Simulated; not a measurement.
**Nudged elastic band of CH2BrClO2Si**

System: CH2BrClO2Si.
Method: RKS BLYP/def2-SVP.

It belongs to a series of runs on one base structure; here: band between the two ends.

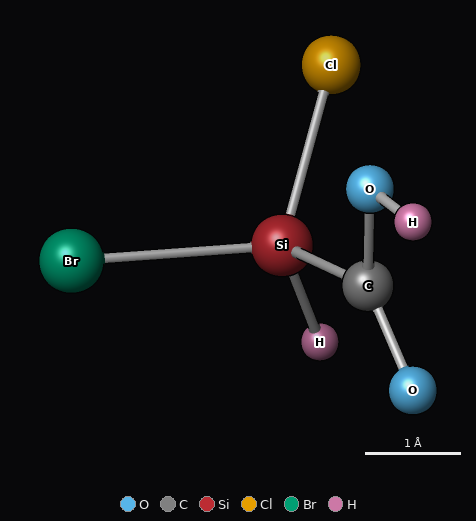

Fig. 1: The starting structure (ball-and-stick view, seen at a tilt). Bond lengths as drawn: Br–Si 2.25 Å, Cl–Si 2.09 Å, C–O 1.22 to 1.36 Å, C–Si 1.94 Å, H–O 0.99 Å and H–Si 1.49 Å.

Input file:
```yaml
crystal:
  periodic: [false, false, false]
  atoms:
    - { symbol: O, position_ang: [0.425719, -1.525346, 1.162609] }
    - { symbol: C, position_ang: [0.563294, -0.578484, 0.408289] }
    - { symbol: O, position_ang: [1.764753, -0.032241, 0.081275] }
    - { symbol: Si, position_ang: [-0.968146, 0.305932, -0.394152] }
    - { symbol: Cl, position_ang: [-0.619387, 0.763094, -2.398488] }
    - { symbol: Br, position_ang: [-1.390845, 2.164825, 0.805343] }
    - { symbol: H, position_ang: [2.453077, -0.544899, 0.572435] }
    - { symbol: H, position_ang: [-2.136264, -0.610081, -0.29301] }
basis:
  gaussian: { orbitals: def2-SVP }
hamiltonian:
  xc: blyp
neb:
  order_check: false
  images: 5
  f_tol: 0.03
  max_iterations: 60
  initial_path: idpp
  final_atoms:
    - { symbol: O, position_ang: [1.84756578, -0.03959049, -0.63350791] }
    - { symbol: C, position_ang: [0.85999548, -0.27365094, 0.03295144] }
    - { symbol: O, position_ang: [0.88239817, -0.95937397, 1.21569396] }
    - { symbol: Si, position_ang: [-0.9556229, 0.29847928, -0.38233548] }
    - { symbol: Cl, position_ang: [-1.07751327, 0.55186074, -2.44030817] }
    - { symbol: Br, position_ang: [-1.30561657, 2.24157662, 0.69923242] }
    - { symbol: H, position_ang: [1.82645932, -1.19086018, 1.39615154] }
    - { symbol: H, position_ang: [-1.98546501, -0.68564105, 0.0564232] }
```

Launch command:
```bash
dft run input.yaml --threads 2 --pin off --max-ram 3072MiB --backend cpu --events-out ev --progress --plain --runs-dir out
```

The program's output:
```
Engine: dft, aarch64-unknown-linux-gnu
Functional definition: BLYP
  parameter beta = 0.0042
  parameter a = 0.04918
  parameter b = 0.132
  parameter c = 0.2533
  parameter d = 0.349
  exchange = b88_x(beta = beta)
  correlation = lyp_c(a = a, b = b, c = c, d = d)
1296 factors; their error is unknown
mean field evaluation 1: about -95587.4450 eV, gradient 5.9e1 eV
mean field evaluation 2: about -95531.6724 eV, gradient 1.6e2 eV
mean field evaluation 4: about -95593.1355 eV, gradient 1.8e1 eV
mean field evaluation 8: about -95593.7581 eV, gradient 1.7e-1 eV
mean field evaluation 16: about -95593.6444 eV, gradient 1.3e-3 eV
mean field -95593.64443285 eV, -3513.0016372077 hartree, gradient 4.3e-5 eV, S^2 0.000000; 0 other end points of the search recorded, 0 dependent functions left out
the calculation of the forces begins
reference -95593.64477752 eV, -3513.0016498741 hartree; 45, 45 occupied and 75, 75 virtual orbitals, 1296 factors
1296 factors; their error is unknown
mean field evaluation 32: about -95593.6192 eV, gradient 3.7e-2 eV
mean field -95593.61917012 eV, -3513.0007088196 hartree, gradient 7.0e-5 eV, S^2 0.000000; 0 other end points of the search recorded, 0 dependent functions left out
[... from here on the field's lines of each further geometry are left out, up to the last ...]
NEB iter   1: max|band force component| = 6.222e-1 eV/Å  barrier→ = 0.1028 eV  barrier← = 0.0775 eV  Δτ_max = 0.1170 Å  (208 SCF iters)
NEB iter   2: max|band force component| = 6.599e-1 eV/Å  barrier→ = 0.0508 eV  barrier← = 0.0256 eV  Δτ_max = 0.0581 Å  (150 SCF iters)
NEB iter   3: max|band force component| = 3.715e-1 eV/Å  barrier→ = 0.0433 eV  barrier← = 0.0180 eV  CI = image 4  Δτ_max = 0.0294 Å  (153 SCF iters)
NEB iter   4: max|band force component| = 1.758e-1 eV/Å  barrier→ = 0.0396 eV  barrier← = 0.0144 eV  CI = image 4  Δτ_max = 0.0185 Å  (156 SCF iters)
NEB iter   5: max|band force component| = 6.720e-2 eV/Å  barrier→ = 0.0387 eV  barrier← = 0.0135 eV  CI = image 4  Δτ_max = 0.0161 Å  (158 SCF iters)
NEB iter   6: max|band force component| = 3.985e-2 eV/Å  barrier→ = 0.0386 eV  barrier← = 0.0133 eV  CI = image 4  Δτ_max = 0.0057 Å  (153 SCF iters)
the calculation of the forces begins
reference -95593.61284520 eV, -3513.0004763830 hartree; 45, 45 occupied and 75, 75 virtual orbitals, 1296 factors
1296 factors; their error is unknown
mean field evaluation 448: about -95593.6059 eV, gradient 1.2e-3 eV
mean field -95593.60586876 eV, -3513.0002200035 hartree, gradient 1.0e-5 eV, S^2 0.000000; 1 other end points of the search recorded, 0 dependent functions left out
the calculation of the forces begins
reference -95593.60621399 eV, -3513.0002326904 hartree; 45, 45 occupied and 75, 75 virtual orbitals, 1296 factors
NEB iter   7: max|band force component| = 1.226e-2 eV/Å  barrier→ = 0.0386 eV  barrier← = 0.0133 eV  CI = image 4  Δτ_max = 0.0000 Å  (288 SCF iters)
```

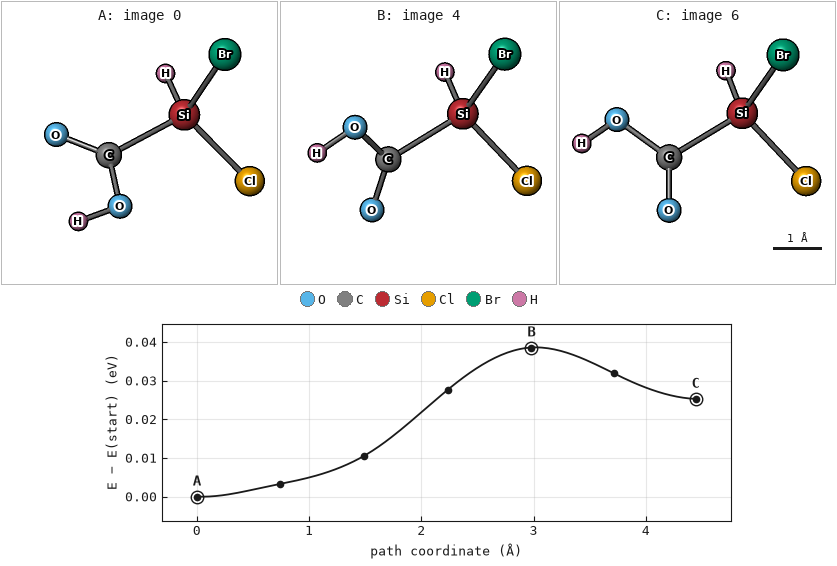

Fig. 2: Images of the last band (counted from 0; ball-and-stick, seen at a tilt) above the energy along the path; the line is a cubic interpolation that uses the forces. The highest image is number 4, 0.039 eV above the start and 0.013 eV above the end (the climbing image); the end lies 0.025 eV above the start. The path is 4.44 Å long. The band converged in 7 iterations.

```
Total energy: -95593.60621399 eV, -3513.0002326904 hartree
Atom 0 at     1.140687    -1.595014    -0.148536 Å, force     0.000555     0.000032     0.001816 eV/Å
Atom 1 at     0.648208    -0.569991     0.282947 Å, force    -0.004386     0.001950    -0.000953 eV/Å
Atom 2 at     1.019378     0.017677     1.454310 Å, force     0.002862    -0.000097     0.000099 eV/Å
Atom 3 at    -0.838294     0.345220    -0.589543 Å, force     0.001737     0.000774     0.000989 eV/Å
Atom 4 at    -0.690572    -0.058384    -2.622935 Å, force     0.000369     0.000325     0.000098 eV/Å
Atom 5 at    -0.796481     2.559594    -0.196046 Å, force    -0.000514    -0.001726    -0.000305 eV/Å
Atom 6 at     1.734217    -0.545288     1.841433 Å, force    -0.000858    -0.000785    -0.001363 eV/Å
Atom 7 at    -2.124941    -0.211014    -0.077330 Å, force     0.000237    -0.000473    -0.000381 eV/Å
Dipole moment:     0.022612     0.010074     0.367188 e Å
this run last wrote the band of iteration 7 to [file]
```

The last band as extended XYZ (Å, eV, eV/Å):
```
8
Properties=species:S:1:pos:R:3:forces:R:3 image=0 energy=-95593.64443
O     0.4257   -1.5253    1.1626    0.0064   0.0044   0.0003
C     0.5633   -0.5785    0.4083   -0.0086  -0.0018  -0.0061
O     1.7648   -0.0322    0.0813   -0.0004  -0.0121   0.0126
Si   -0.9681    0.3059   -0.3942    0.0006  -0.0039   0.0046
Cl   -0.6194    0.7631   -2.3985    0.0005   0.0050  -0.0039
Br   -1.3908    2.1648    0.8053    0.0001   0.0015  -0.0026
H     2.4531   -0.5449    0.5724   -0.0006   0.0069  -0.0064
H    -2.1363   -0.6101   -0.2930    0.0020  -0.0001   0.0014
8
Properties=species:S:1:pos:R:3:forces:R:3 image=1 energy=-95593.64112
O     0.4949   -1.7458    0.7906   -0.0007   0.0026   0.0034
C     0.5626   -0.5965    0.3921   -0.0017   0.0007  -0.0002
O     1.6881    0.1642    0.4492    0.0019  -0.0024  -0.0005
Si   -0.9624    0.2936   -0.4187    0.0009  -0.0003   0.0002
Cl   -0.6082    0.4963   -2.4658    0.0011   0.0012   0.0002
Br   -1.3160    2.2944    0.5498   -0.0009  -0.0013   0.0009
H     2.3912   -0.3959    0.8608   -0.0007   0.0003  -0.0027
H    -2.1582   -0.5675   -0.2138    0.0002  -0.0008  -0.0012
8
Properties=species:S:1:pos:R:3:forces:R:3 image=2 energy=-95593.63389
O     0.6304   -1.8090    0.3938   -0.0002  -0.0006   0.0126
C     0.5793   -0.5917    0.3604   -0.0137   0.0068  -0.0039
O     1.5483    0.2258    0.8469    0.0089  -0.0039  -0.0031
Si   -0.9386    0.2997   -0.4631    0.0032   0.0011  -0.0006
Cl   -0.6143    0.2647   -2.5243    0.0043   0.0032   0.0013
Br   -1.2140    2.4065    0.2758   -0.0035  -0.0033   0.0027
H     2.2597   -0.3587    1.2079    0.0007  -0.0004  -0.0060
H    -2.1587   -0.4945   -0.1531    0.0003  -0.0029  -0.0029
8
Properties=species:S:1:pos:R:3:forces:R:3 image=3 energy=-95593.61679
O     0.8467   -1.7506    0.0735   -0.0087  -0.0066   0.0125
C     0.6124   -0.5802    0.3174   -0.0083  -0.0014  -0.0031
O     1.3222    0.1705    1.1989    0.0115   0.0059  -0.0031
Si   -0.8908    0.3187   -0.5322    0.0012   0.0022   0.0014
Cl   -0.6476    0.0829   -2.5869    0.0063   0.0051  -0.0018
Br   -1.0364    2.4949    0.0171   -0.0045  -0.0037   0.0045
H     2.0266   -0.4169    1.5691    0.0038   0.0018  -0.0054
H    -2.1408   -0.3764   -0.1125   -0.0013  -0.0032  -0.0050
8
Properties=species:S:1:pos:R:3:forces:R:3 image=4 energy=-95593.60587
O     1.1407   -1.5950   -0.1485    0.0006   0.0000   0.0018
C     0.6482   -0.5700    0.2829   -0.0044   0.0019  -0.0010
O     1.0194    0.0177    1.4543    0.0029  -0.0001   0.0001
Si   -0.8383    0.3452   -0.5895    0.0017   0.0008   0.0010
Cl   -0.6906   -0.0584   -2.6229    0.0004   0.0003   0.0001
Br   -0.7965    2.5596   -0.1960   -0.0005  -0.0017  -0.0003
H     1.7342   -0.5453    1.8414   -0.0009  -0.0008  -0.0014
H    -2.1249   -0.2110   -0.0773    0.0002  -0.0005  -0.0004
8
Properties=species:S:1:pos:R:3:forces:R:3 image=5 energy=-95593.61250
O     1.4415   -1.3248   -0.2643    0.0073   0.0077  -0.0013
C     0.6722   -0.5508    0.2688   -0.0011   0.0014  -0.0032
O     0.7131   -0.2279    1.5952   -0.0016  -0.0049   0.0026
Si   -0.8005    0.3731   -0.6188    0.0007  -0.0013   0.0013
Cl   -0.7470   -0.1684   -2.6223   -0.0037  -0.0032   0.0003
Br   -0.5399    2.5947   -0.3677    0.0030  -0.0001  -0.0029
H     1.4682   -0.7293    1.9897   -0.0052  -0.0022   0.0005
H    -2.1154   -0.0238   -0.0363    0.0006   0.0024   0.0028
8
Properties=species:S:1:pos:R:3:forces:R:3 image=6 energy=-95593.61917
O     1.8863   -0.3279   -0.3903    0.0085   0.0029  -0.0088
C     0.8024   -0.3827    0.1542   -0.0055  -0.0058   0.0131
O     0.5843   -0.9872    1.3611   -0.0050   0.0012  -0.0010
Si   -0.8499    0.4014   -0.5175   -0.0003   0.0027  -0.0049
Cl   -0.6855    0.5352   -2.5837    0.0001   0.0004   0.0015
Br   -1.0480    2.4399    0.4171    0.0002   0.0004  -0.0003
H     1.4571   -1.3319    1.6720    0.0031  -0.0003  -0.0004
H    -2.0546   -0.4040   -0.1686   -0.0013  -0.0014   0.0008
```

Summary:

- outcome: converged
- highest image above the start: 0.039 eV
- highest image above the end: 0.013 eV
- hardware: 2 threads of Arm Neoverse V1, 24 GiB of memory available, shared host
- wall time: 95 s (CPU time 3.1 min)
- peak memory: 0.17 GiB

Whether the highest image is a saddle point, and of what order, was not checked.
